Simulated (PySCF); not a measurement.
## Electronic structure of C4H10FNSi in real space

| atom | x (Å) | y (Å) | z (Å) |
| --- | --- | --- | --- |
| F | -0.8883 | -0.0217 | 2.8637 |
| C | -1.3661 | 0.2688 | 1.6083 |
| C | -0.4626 | 1.1750 | 0.7690 |
| C | -0.5925 | 0.1834 | -0.4012 |
| N | 0.6021 | -0.1679 | -1.1042 |
| Si | 2.1850 | -0.3323 | -0.4409 |
| C | -1.2047 | -0.8525 | 0.5806 |
| H | -2.3895 | 0.6286 | 1.7450 |
| H | -0.8090 | 2.1899 | 0.5934 |
| H | 0.5446 | 1.1974 | 1.1729 |
| H | -1.3433 | 0.5241 | -1.1230 |
| H | 0.3949 | -0.7259 | -1.9178 |
| H | 2.9433 | -0.9553 | -1.5225 |
| H | 2.2584 | -1.1633 | 0.7688 |
| H | 2.6952 | 1.0055 | -0.1255 |
| H | -2.1115 | -1.3639 | 0.2671 |
| H | -0.4629 | -1.5780 | 0.9057 |

Geometry: GFN2-xTB.

Theory: PBE0/def2-SVPD, SCF density, gas phase (PySCF 2.14.0).

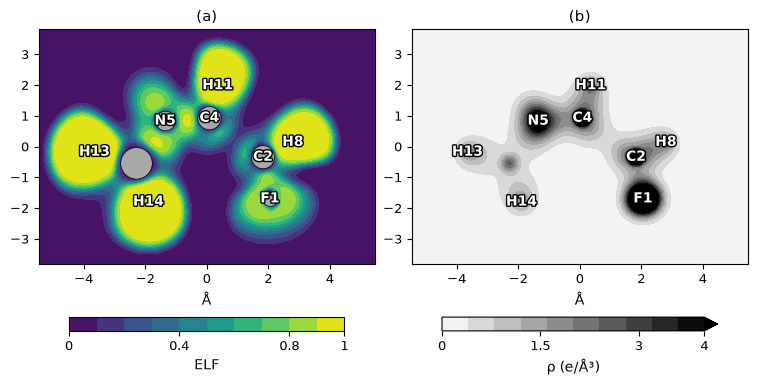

Figure 1. (a) ELF; (b) electron density on the plane of atoms F1, C2 and H8. Grey discs cover the atomic cores in the ELF map.

What does the map show?

- Atoms in the plane: F, C, N and H.
- C–F (1.37 Å): ρ is about 2.1 e/Å³ halfway, with its minimum of 1.6 e/Å³ about 0.5 Å from C; the ELF peaks at about 0.85 between the atoms, as expected for a polar covalent bond.
- C–N (1.43 Å): ρ is about 2 e/Å³ halfway; the ELF peaks at about 0.95 between the atoms, as expected for a covalent bond.
- C–H (1.09 Å): ρ is about 2 e/Å³ halfway; the ELF climbs to about 1 towards the hydrogen, as it does in any bond to H; an ordinary covalent bond to hydrogen.
- The ELF also peaks beside F1, away from the bonds: lone-pair regions.

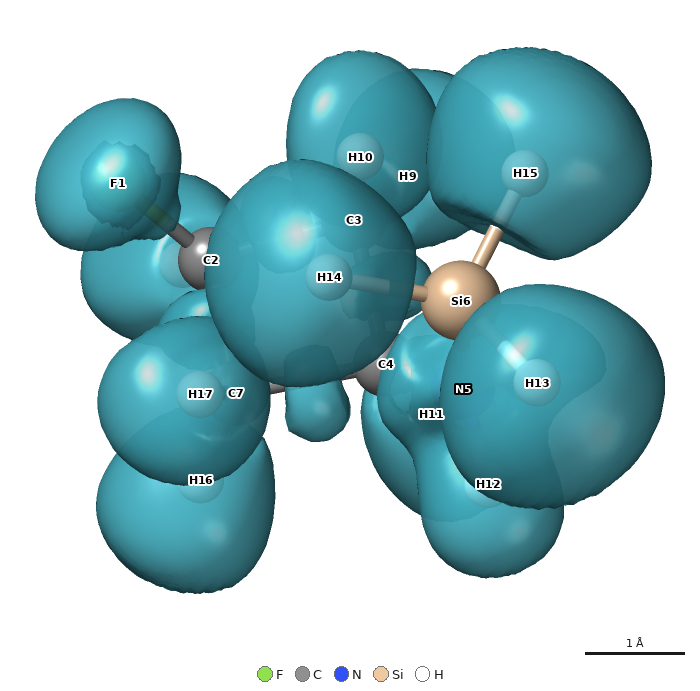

Figure 2. Isosurface of the ELF at 0.75 (cyan), seen at an oblique angle. Only the valence region is drawn (cores and ρ < 0.01 e/Å³ removed).

Describe the localisation domains.

The surface consists of four regions between bonded C–C atoms (shared pairs), nine regions around hydrogen nuclei, one region on F in which the atom's valence shell and bonds are merged and one joined region spread over several atoms (H, N), in which their bonds and any lone pairs are merged.

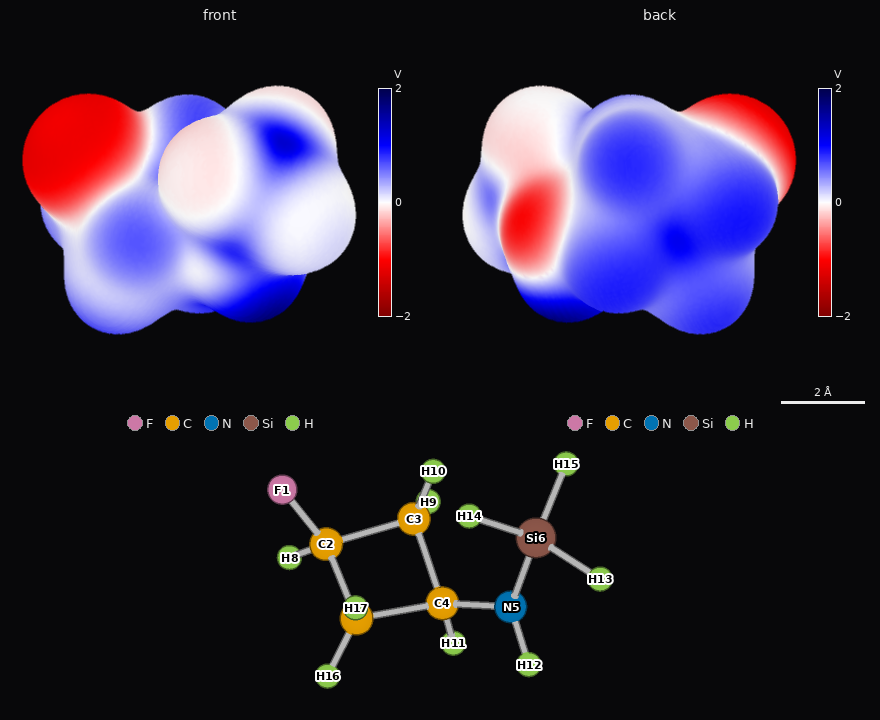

Figure 3. The electrostatic potential painted on the density surface at 0.002 e/bohr³, seen from the front and from behind; the colour scale runs from red (negative) to blue (positive). The bare structure is drawn below in the same view.

Where is the surface potential most negative and most positive?

The most negative region (about −1.1 V) lies over F1, the most positive (about +1.7 V) over H12.

What dipole moment does the calculation give?

Its dipole moment is 2.36 D.

The TDDFT PBE0/def2-SVPD run behind this (17 atoms in its input) took 43 s of wall time on one thread of Arm Neoverse V2, with a peak memory of 0.94 GiB. The host was shared, so the time is rough.
